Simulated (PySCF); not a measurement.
## Electronic structure of C4GeN4 (SMILES N#[C][Ge]([C]#N)([C]#N)[C]#N) in real space

```xyz
9

N     0.9429   -2.1626   -1.9493
C     0.5855   -1.3444   -1.2120
Ge    0.0053   -0.0006   -0.0043
C     1.4555    0.5257    1.1023
N     2.3387    0.8428    1.7810
C    -1.3944   -0.6825    1.0826
N    -2.2459   -1.0989    1.7477
C    -0.6257    1.4958   -0.9879
N    -1.0098    2.4044   -1.5943
```

Geometry: PBE0-D3(BJ)/def2-SVP.

Method: PBE0/def2-SVPD, SCF density, gas phase in PySCF 2.14.0.

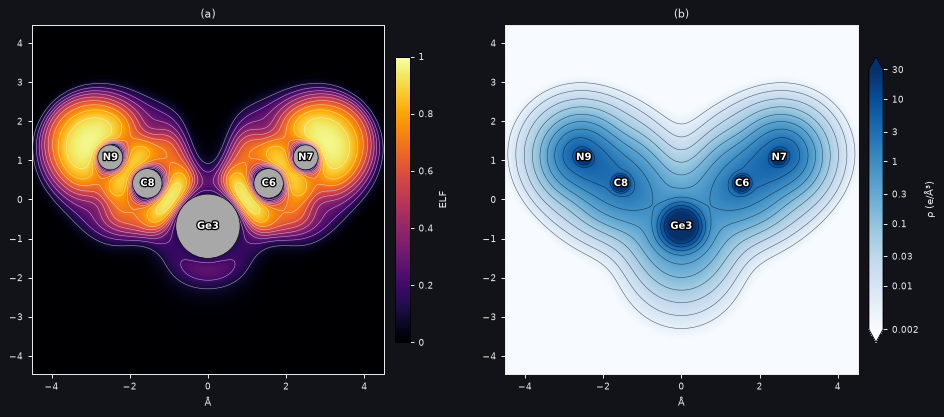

Figure 1. (a) electron localisation function; (b) total electron density on the plane of atoms C6, Ge3 and C8. Grey discs cover the atomic cores in the ELF map.

Q: What does the map show?

A: The plane passes through Ge, C and N nuclei.
C–N (1.16 Å): the density is about 3.5 e/Å³ at the midpoint; the ELF peaks at about 0.85 between the atoms: a short, multiple covalent bond.
C–Ge (1.90 Å): ρ is about 0.92 e/Å³ halfway; the ELF peaks at about 0.95 in the valence shell of C, 0.7 Å from its nucleus, and is about 0.65 at the midpoint.
The ELF also peaks beside N9 and N7, away from the bonds: lone-pair regions.

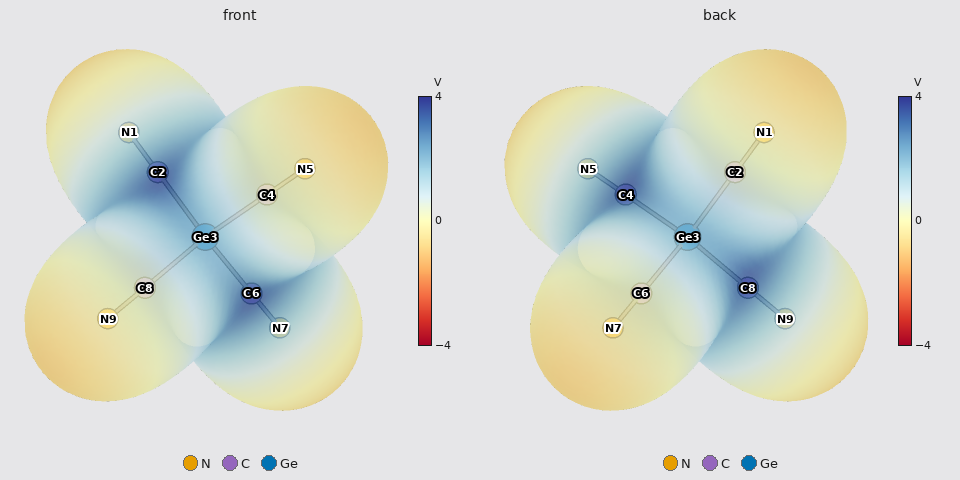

Figure 2. The molecular electrostatic potential painted on the density surface at 0.002 e/bohr³, seen from the front and from behind; red is negative and blue positive.

Q: Where is the surface potential most negative and most positive?

A: The most negative region (about −0.9 V) lies over N1, N5, N7 and N9, the most positive (about +3.4 V) over Ge3.

Time and hardware: the TDDFT PBE0/def2-SVPD run behind this (9 atoms in its input) took 46 s (wall time) on one thread of Arm Neoverse V1, with a peak memory of 0.82 GiB. The host was shared with other jobs, which can slow a run.
